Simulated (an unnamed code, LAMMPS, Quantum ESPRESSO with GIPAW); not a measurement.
# Si4Al6Ca4O21: predicting 27Al parameters site by site

The model is an aluminosilicate glass of 35 atoms, Si4Al6Ca4O21, relaxed by DFT.

```xyz
35
Lattice="7.6845 0.0000 0.0000 0.0000 7.6845 0.0000 0.0000 0.0000 7.6845" Properties=species:S:1:pos:R:3 pbc="T T T"
Si    4.2177    4.9457    1.5002
Si    7.6209    4.2295    7.2220
Si    0.9090    1.2113    1.9546
Si    6.2435    1.3768    0.1095
Al    1.6294    2.3805    5.2994
Al    3.4679    2.2968    0.1158
Al    5.1017    6.4164    6.7163
Al    6.7084    3.6230    3.3773
Al    1.5078    4.0939    2.5536
Al    6.4801    1.0202    4.8419
Ca    4.0643    3.9191    5.0215
Ca    3.8556    0.1941    2.6068
Ca    6.9824    6.3607    2.1524
Ca    1.4808    6.4418    5.0035
O     5.8267    0.4279    6.4884
O     1.3831   -0.0235    2.8702
O     2.2019    1.8038    1.1936
O     0.2467    4.9107    3.6107
O     7.8153    2.5334    2.5285
O     2.9282    5.2631    2.4442
O     7.4568    0.5679    0.8852
O     2.3474    3.0367    3.7920
O     3.8758    3.9820    0.2570
O     6.7341    2.8443    7.3942
O     5.9308    2.6949    4.6037
O     3.1523    2.0095    6.1325
O     0.5259    1.0000    5.2862
O     4.8530    1.4917    0.9426
O     0.6188    4.6595    0.9619
O     3.7515    6.0822    5.6622
O     1.0792    3.9049    6.1107
O     5.4385    4.4578    2.4909
O     6.6031    5.4081    6.6762
O     4.7622    6.3791    0.8507
O     5.8443   -0.0351    3.6238
```

Atoms are numbered through the whole cell, in this order.

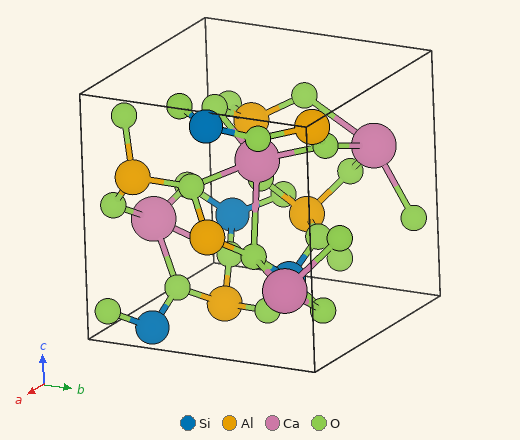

The relaxed model (silicon blue, aluminium orange, calcium pink, oxygen green). Some periodic images of atoms are drawn too.

| atom | surroundings | further | mean bond (Å) | bridge angle (°) |
| --- | --- | --- | --- | --- |
| Al5 | Al[4] | next 3 Al, 1 Si | 1.787 | 128 |
| Al6 | Al[4] | next 1 Al, 3 Si | 1.750 | 136 |
| Al7 | Al[4] | next 1 Al, 3 Si (an anion bridges three) | 1.816 | 136 |
| Al8 | Al[4] | next 2 Al, 2 Si (an anion bridges three) (a shared edge) | 1.761 | 127 |
| Al9 | Al[5] | next 2 Al, 3 Si (an anion bridges three) (a shared edge) | 1.900 | 122 |
| Al10 | Al[4] | next 3 Al, 1 Si (an anion bridges three) | 1.791 | 122 |

Estimate the calculated NMR parameters of the sites listed (PBE; shieldings by GIPAW, field gradients by a separate PAW run).

Shifts follow from reference lines fitted to measured solids with this functional and these files. 27Al: δ = (560.1 − σ) / 0.902, zero at aqueous Al3+, fitted to 7 measured sites in Al2O3, Al2PO4(OH)3, Al2SiO5, AlOOH, AlPO4 and Na2Al2B2O7, with a scatter of 4.1 ppm (standard error over the points kept). Those crystals were relaxed in atoms and cell by the unnamed code on the PAW set used for this model (soft_2). The σ that goes into the line is σ_iso plus the shape term of a spherical sample, 8.1 ppm here. No line is used for 43Ca: fewer than four measured compounds were at hand. Of the shifts, some of 27Al (fitted from 12.6 to 70.3 ppm) lie beyond the fitted range, where the error can exceed the scatter.

σ_iso is given with the printed shape term taken off. C_Q is for 27Al.

| atom | σ_iso (ppm) | span (ppm) | δ_iso (ppm) | C_Q (MHz) | η_Q |
| --- | --- | --- | --- | --- | --- |
| Al5 | 478.3 | 57.1 | 81.7 | -7.38 | 0.46 |
| Al6 | 488.0 | 58.1 | 71.0 | 8.22 | 0.83 |
| Al7 | 497.0 | 97.9 | 61.0 | -12.95 | 0.10 |
| Al8 | 485.0 | 76.5 | 74.3 | -10.90 | 0.89 |
| Al9 | 520.1 | 43.4 | 35.3 | 9.86 | 0.65 |
| Al10 | 483.3 | 79.9 | 76.1 | 11.22 | 0.90 |

Higher coordination shields Al: the mean shift drops by 37 ppm for each further neighbour, judged on single atoms in some classes. A cell this small, quenched at 100 K/ps, samples local units but gives no reliable shares of them. Strain and the lack of motion tend to raise the couplings of tetrahedral and modifier sites above measured ones. Non-bridging oxygen on aluminium is rare in real glasses unless modifiers are in large excess, and a fast quench makes more of it. The cell's shape was held, which leaves principal stresses that differ by up to 6.9 GPa. In tests on four oxide crystals this set-up gave field gradients 4 to 9 % above those of a second PAW code at oxygen, and 6 % below at Al in corundum. The response used a single k-point, (¼, ¼, ¼). In tests on three oxide cells of about 25 atoms that left errors of 1 to 3.5 ppm on Si and Al, under 1 ppm on B, Li and H and 5 to 12 ppm on O (r.m.s., against a shifted 2×2×2 mesh); other nuclei were not tested. Spans missed by up to 10 ppm on Si and Al and by tens of ppm on O, so none are given for anions. The reference line of 27Al has a scatter of 4.1 ppm.

Wall times in the study that this comes from, which may hold more runs than are used here (Ca4Al6Si4O21, 35 atoms), on shared hosts:

| program | run | level | k-mesh | cutoff | hardware | wall time |
| --- | --- | --- | --- | --- | --- | --- |
| unnamed code | cell relaxation | PBE | 1×1×1 | 420 eV | 4 threads of Arm Neoverse V1 | 19 s |
| unnamed code | SCF and fields at the nuclei | PBE | 2×2×2 | 420 eV | 2 threads of Intel Xeon at 2.30GHz | 19 s |

Each time is that of one step. Some steps read the files of earlier runs, which need not all be listed here.

[Logs are printed without paths, hosts, clocks, repeated set-up lines and the standing remarks that a program may print on its own settings, such as how far it seeks lower states.]

[Hosts, paths, dates, database ids (printed as entryN), source tags and the programs' standing remarks are cut or masked in the printed files.]

[Where a shifted k mesh is named, it is that of the shielding runs; field gradients and relaxations by the unnamed code can have run on the unshifted mesh.]

[This study's Quantum ESPRESSO runs used a patched development version (8.0dev).]
